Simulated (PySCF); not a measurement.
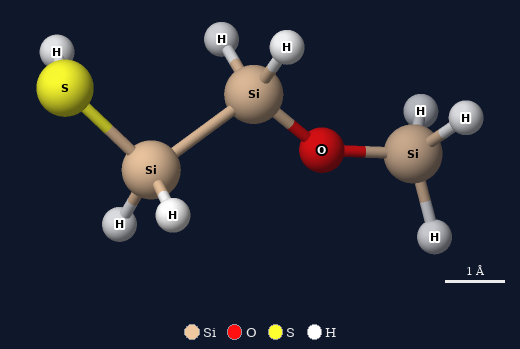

The structure as given in the input (ball-and-stick view, seen at a tilt). Bond lengths as drawn: H–S 1.35 Å, H–Si 1.49 to 1.50 Å, O–Si 1.66 Å, Si–Si 2.34 Å and S–Si 2.16 Å.

**Si₃H₈SO: core-level calculation**

The run: core-level calculation of Si₃H₈SO, SMILES [SiH3]O[SiH2][SiH2]S. Method and program: delta-SCF UKS PBE0, pcX-2 on the ionised atom, pcseg-1 elsewhere, spin-free X2C (PySCF 2.14.0).

Figures and captions count atoms from 1; the log counts them from 0 in places.

Input
```
{"job": {"kind": "xps", "xc": "PBE0"}, "charge": 0, "multiplicity": 1}
Si     2.879221     0.023339     0.008883
O      1.234466    -0.128074    -0.143988
Si    -0.238793     0.571532     0.179234
Si    -1.970999    -0.978618    -0.075334
S     -3.797918     0.135698     0.221784
H      3.501866    -1.293813    -0.300769
H      3.393448     1.055048    -0.941311
H      3.233140     0.429224     1.403412
H     -0.266233     1.116714     1.572670
H     -0.490709     1.708399    -0.764274
H     -1.934094    -1.667061    -1.402972
H     -1.983304    -2.009626     1.003734
H     -3.554566     1.020158    -0.771351
```

The first line tells a small driver script what to run in PySCF; the rest is the geometry in Å.

Hardware: 1 CPU thread, shared host.

Run as:
```bash
OMP_NUM_THREADS=1 python <driver script> task.json out
```

Output
```
ground state, core basis on atom 0 (Si), 168 functions
  cycle   1  E = -1348.80171399  |g| = 6.84e-01
  cycle   2  E = -1348.61442198  |g| = 1.19e+00
  cycle   3  E = -1348.89332459  |g| = 8.18e-02
  cycle   4  E = -1348.89470682  |g| = 3.80e-02
  cycle   5  E = -1348.89521786  |g| = 5.01e-03
  cycle   6  E = -1348.89522254  |g| = 8.13e-04
  cycle   7  E = -1348.89522517  |g| = 1.91e-04
  E(ground) = -1348.89494824 Eh
hole in Si 1s of atom 0
  cycle   1  E = -1280.01078997  |g| = 4.38e+00
  cycle   2  E = -1278.92488136  |g| = 2.22e+00
  cycle   3  E = -1273.31459219  |g| = 2.25e+00
[... 93 cycles left out ...]
  cycle  11  E = -1258.02694880  |g| = 4.99e-04
  E(ion) = -1258.02671455 Eh   <S^2> = 0.7516   hole on atom = 1.000   binding energy = 2474.359 eV
hole in S 2p of atom 4
  cycle   1  E = -1342.31053207  |g| = 1.51e+00
  cycle   2  E = -1340.89363020  |g| = 1.58e+00
  cycle   3  E = -1342.50257203  |g| = 5.93e-01
  cycle   4  E = -1342.71982783  |g| = 1.96e-01
  cycle   5  E = -1342.73753210  |g| = 1.14e-01
  cycle   6  E = -1342.74250062  |g| = 1.50e-02
  cycle   7  E = -1342.74261098  |g| = 3.65e-03
  cycle   8  E = -1342.74262074  |g| = 1.03e-03
  cycle   9  E = -1342.74262153  |g| = 2.32e-04
  E(ion) = -1342.74241654 Eh   <S^2> = 0.7521   hole on atom = 1.001   binding energy = 169.128 eV
  2p3/2 = 168.825 eV   2p1/2 = 170.049 eV
```

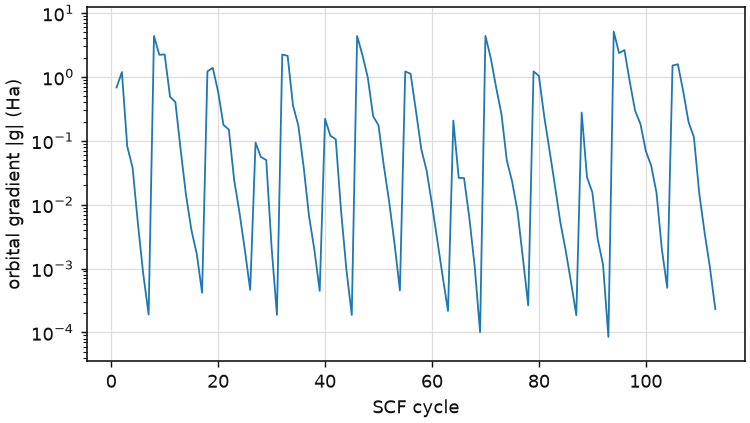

Convergence of the self-consistent field: orbital gradient |g| against the SCF cycle. All cycles printed in the log are drawn one after another.

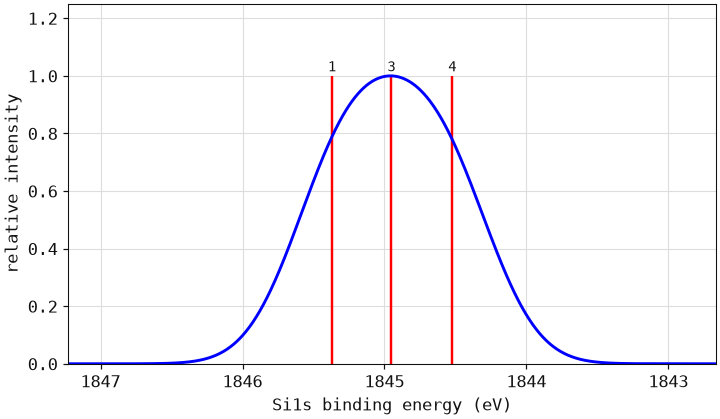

Si1s binding energies by ΔSCF of the atoms computed, labelled by atom number, with a Gaussian envelope of 0.8 eV full width. They run from 1844.52 eV (atom 4) to 1845.37 eV (atom 1).

Results in brief

```json
{"quantity": "outcome", "value": "converged"}
{"quantity": "wall time", "value": "79 s"}
{"quantity": "peak memory", "value": "0.76 GiB"}
```

Hardware used: one thread of Arm Neoverse V2. The machine was shared with other jobs.
